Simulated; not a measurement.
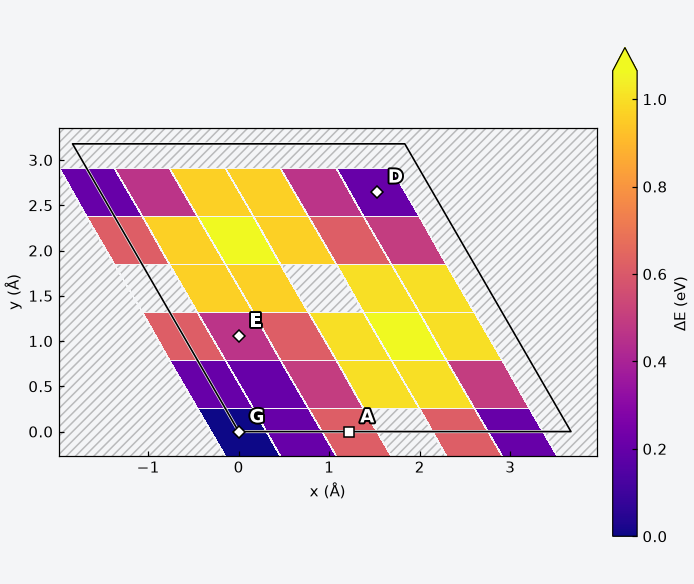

N on a two-dimensional sheet of SnSeS of the 1H type (3 atoms of substrate and one adsorbate in a 1 × 1 cell). N is moved over the surface cell; relaxed at each place: the height of the adsorbate's atoms; substrate rigid; the origin of the map has the adsorbate above S2. Places are given modulo a cell vector. The map is drawn in real space over the plane of the surface. The grid has 6 × 6 points; 9 points were computed and 24 follow by symmetry. At 3 points there is no value. All energies are given in eV relative to the lowest grid point. Energies and slopes of some neighbouring points disagree (a jump in structure or state, or too coarse a mesh). At some places the adsorbate sinks to or below the level of the top layer. The magnetic moment jumps between some neighbouring points. With one adsorbate in each 1 × 1 cell, its nearest image is 3.7 Å away, so neighbouring adsorbates interact. Method: DFT PBE+D3(BJ), scalar-relativistic, plane waves, PAW. Settings: cutoff 420 eV, k-mesh 9×9×1, gaussian smearing 0.05 eV, spin-polarised.

Drawn: one coloured cell a grid point, the outline of one cell of the plane, one colour for all values above the top of the scale, hatched blanks where no value was computed, lettered points.

Is A the lowest point of the computed grid?

No. A lies 0.62 eV above the lowest grid point, which is at the top site over a surface S atom, (0/6, 0/6) of the cell vectors.

Rank the lettered points by energy, lowest first.

G (0.00 eV), D (0.20 eV), E (0.46 eV), A (0.62 eV).

The run behind this (4 atoms in its input) took 58 min (wall time) on one thread of Arm Neoverse N1. Command: `dft run input.yaml --threads 1 --pin off --max-ram 3072MiB --backend cpu --events-out ev --progress --plain --runs-dir out`. The host was shared, and the program was a development build.
